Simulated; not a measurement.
**[BPH5]− (SMILES [BH3-]P): methods side by side**

[BPH5]− has 7 atoms, charge -1, and is taken as a singlet. SMILES: `[BH3-]P`. Geometry: relaxed at GFN2-xTB.

```xyz
7

B    -0.5061   -0.5199   -0.3638
P     0.6975    0.3002    0.9953
H    -1.5844   -0.6442    0.1744
H    -0.0274   -1.6012   -0.6273
H    -0.5575    0.2056   -1.3303
H     0.2191    1.5995    0.9711
H     1.7588    0.6600    0.1807
```

Each level gives the energy change with the P2–H6 bond stretched from 1.385 to 2.077 Å (eV). The values are calculated.

```tsv
level	kind	program	value (eV)	less FCI/STO-3G	CPU time (all runs)
BLYP/STO-3G (restricted)	GGA	unnamed code	2.07	-0.22	2 s
PBE/STO-3G (restricted)	GGA	unnamed code	2.18	-0.11	2.2 s
r2SCAN/STO-3G (restricted)	meta-GGA	unnamed code	2.38	+0.09	4.4 s
r2SCAN0/STO-3G (restricted)	hybrid meta-GGA	unnamed code	2.67	+0.38	4.2 s
CAM-B3LYP/STO-3G (restricted)	range-separated hybrid	unnamed code	2.65	+0.36	2.3 s
wB97X/STO-3G (restricted)	range-separated hybrid	unnamed code	2.75	+0.46	9.1 s
B2PLYP/STO-3G (restricted)	double hybrid	unnamed code	2.56	+0.27	2.8 s
RPA@PBE/STO-3G (restricted)	RPA	unnamed code	2.23	-0.06	3 s
CCSD(T)/STO-3G (restricted)	coupled cluster or CI	unnamed code	2.29	0.00	0.24 s
FCI/STO-3G	exact in the basis	unnamed code	2.29	0.00	20 s
```

FCI/STO-3G is exact within its basis and frozen core, so for wave-function methods in that basis the difference is their error; functionals converge differently with the basis, so for them it is only a difference. Sets without diffuse functions describe the anion poorly. The first shape isn't each level's own minimum. The values span 2.07 to 2.75 eV. All rows use very small basis sets, so none should be taken for the real molecule's value. Times are those of the runs behind each value, whatever else they computed, on shared processors: orders of magnitude only.

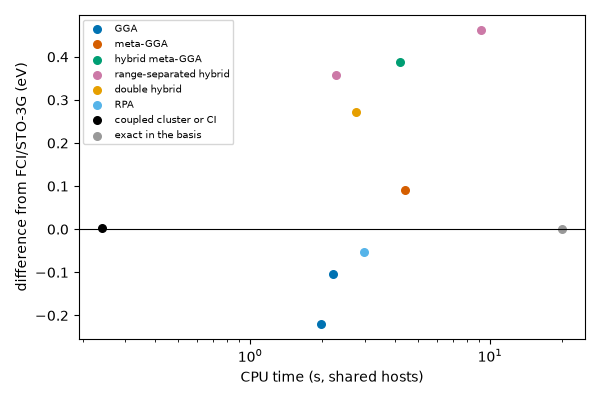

Difference from FCI/STO-3G against processor time, one point a level.

Hardware for the timed runs behind this: one thread of Arm Neoverse V2. The hosts were shared, and the program was a development build.
